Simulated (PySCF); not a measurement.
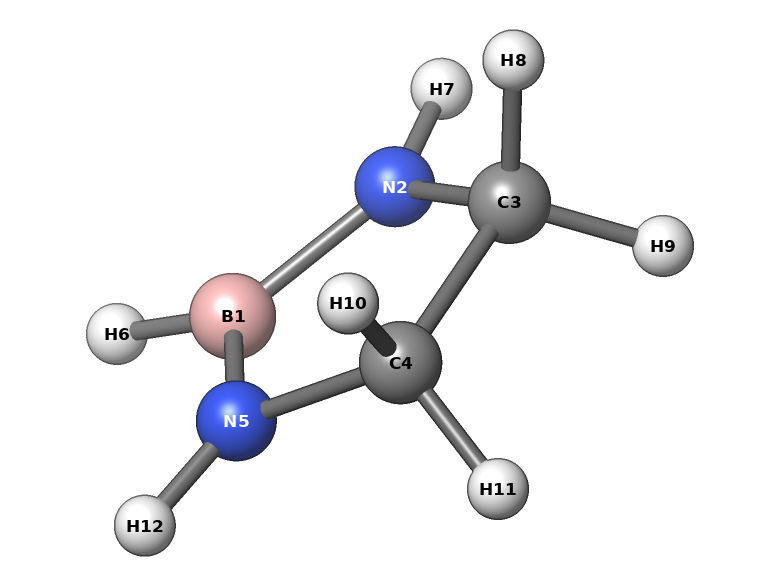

The geometry was computed by an optimisation with GFN2-xTB. No frequency run is at hand to confirm it as a minimum. Method: delta-SCF UKS SCAN, pcX-2 on the ionised atom, pcseg-1 elsewhere, spin-free X2C (PySCF 2.14.0).

Give the core-electron binding energies (to vacuum) of B1 1s, N2 1s, C3 1s.

```tsv
atom	level	binding energy (eV)
B1	1s	195.0
N2	1s	404.3
C3	1s	291.5
```

The geometry is semi-empirical. Around B such bond lengths and angles can be off by a tenth of an ångström or more and by several degrees, and values that hang on the shape move with them.

Timing: the PySCF run behind this (12 atoms in its input) needed 21 s of wall time on one thread (processor not recorded).
